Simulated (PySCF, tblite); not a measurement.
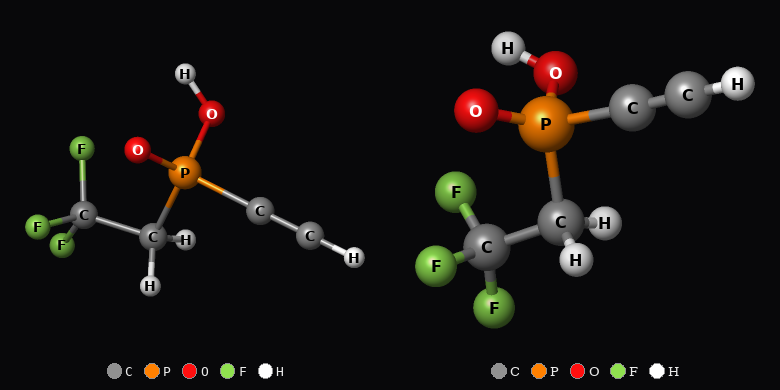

Both panels show the same species.

The computed structure is the end point of a GFN2-xTB optimisation. A GFN2-xTB frequency run at this geometry shows a minimum.

Identify the structure.

Formula C₄H₄F₃O₂P. SMILES: `C#C[P@@](=O)(O)CC(F)(F)F`. It has no ring. Among its groups: alkyne, C–F bond. The point group is C1. Coordination: 2 C linear; 1 P tetrahedral; 1 O bent; 2 C tetrahedral.

More results for the same structure follow; atom numbers are the same in all pictures, views and colours differ.

Geometry

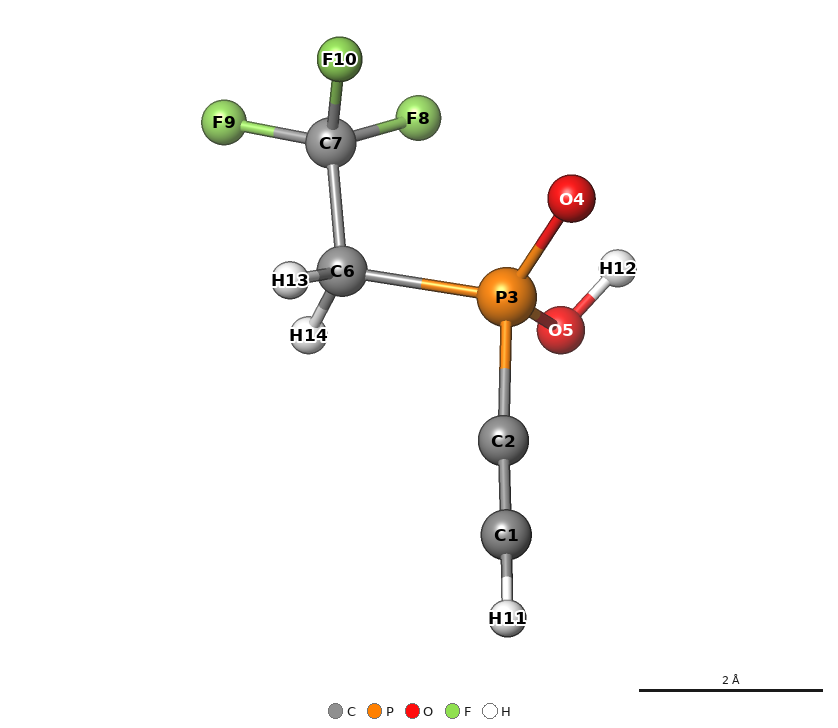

The atoms are numbered. A GFN2-xTB frequency run at this geometry shows a minimum.

Give the bond lengths.

| bond | length (Å) | order |
| --- | --- | --- |
| C1–C2 | 1.200 | triple |
| C1–H11 | 1.052 | single |
| C2–P3 | 1.773 | single |
| P3–O4 | 1.459 | double |
| P3–O5 | 1.597 | single |
| P3–C6 | 1.853 | single |
| O5–H12 | 0.960 | single |
| C6–C7 | 1.503 | single |
| C6–H13 | 1.089 | single |
| C6–H14 | 1.089 | single |
| C7–F8 | 1.345 | single |
| C7–F9 | 1.345 | single |
| C7–F10 | 1.331 | single |

Charges

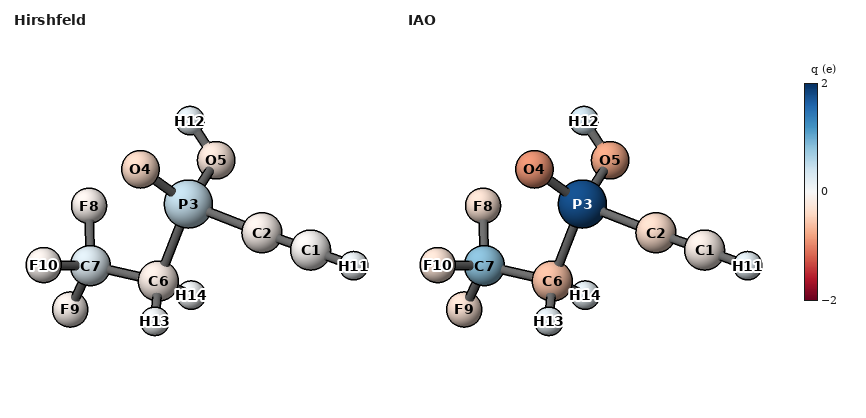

Atomic charges of one calculation by 2 schemes, on one colour scale. A GFN2-xTB frequency run at this geometry shows a minimum. Level of theory: PBE0/pcSseg-1 (PySCF 2.14.0).

> Which scheme gives the most polar picture (largest mean size of the charges)?

The IAO charges are the largest in size here.

> On which atom do the schemes disagree most?

On P3 (from 0.48 to 1.74 e).

List the charges (e), one line for each set of equivalent atoms.

```tsv
atom	Hirshfeld	IAO
C1	−0.04	−0.14
C2	−0.11	−0.35
P3	0.48	1.74
O4	−0.38	−0.88
O5	−0.23	−0.76
C6	−0.14	−0.58
C7	0.26	0.81
F8	−0.08	−0.29
F9	−0.10	−0.28
F10	−0.08	−0.27
H11	0.11	0.22
H12	0.19	0.39
H13	0.07	0.19
H14	0.06	0.19
```

Quadrupole coupling

A GFN2-xTB frequency run at this geometry shows a minimum. Electric field gradients from the ground-state density, PBE0/pcSseg-1 (PySCF 2.14.0), non-relativistic apart from any core potentials.

Give the largest field-gradient component, the quadrupole coupling constant and the asymmetry for 17O at O4 (Q = −25.6 mb), 17O at O5 (Q = −25.6 mb), 2H at H11 (Q = 2.86 mb), 2H at H12 (Q = 2.86 mb).

| atom | V_zz (a.u.) | e²qQ/h (MHz) | η |
| --- | --- | --- | --- |
| O4 | 0.786 | −4.73 | 0.21 |
| O5 | 1.540 | −9.27 | 0.80 |
| H11 | 0.384 | 0.258 | 0.00 |
| H12 | 0.474 | 0.319 | 0.10 |

Dipole moment

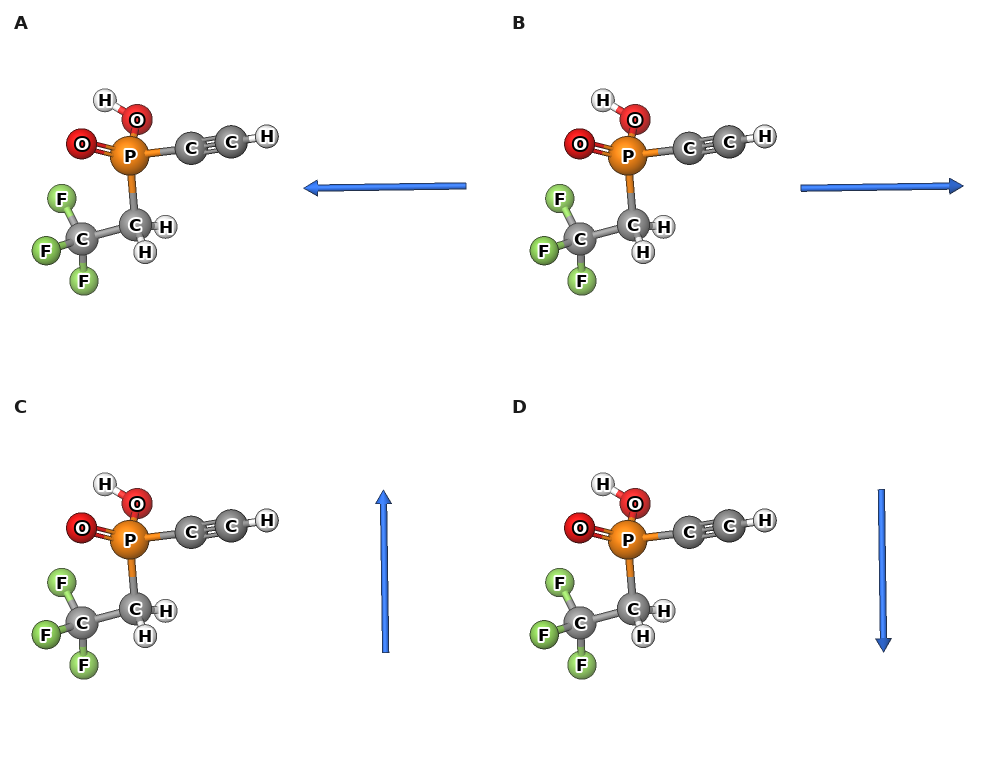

The same molecule four times, each with an arrow. A GFN2-xTB frequency run at this geometry shows a minimum. Properties computed with PBE0/pcSseg-1, gas phase (PySCF 2.14.0).

> Which arrow points along the dipole moment, from the negative to the positive end?

B. The dipole moment is 4.00 D.

The geometry is semi-empirical. Around P such bond lengths and angles can be off by a tenth of an ångström or more and by several degrees, and values that hang on the shape move with them.

Wall time with 14 atoms in the input: PBE0/pcSseg-1 NMR shielding in PySCF, 41 s, on one thread of Arm Neoverse V1. Time covers all that its run computed. The hosts were shared with other jobs, which can slow a run.
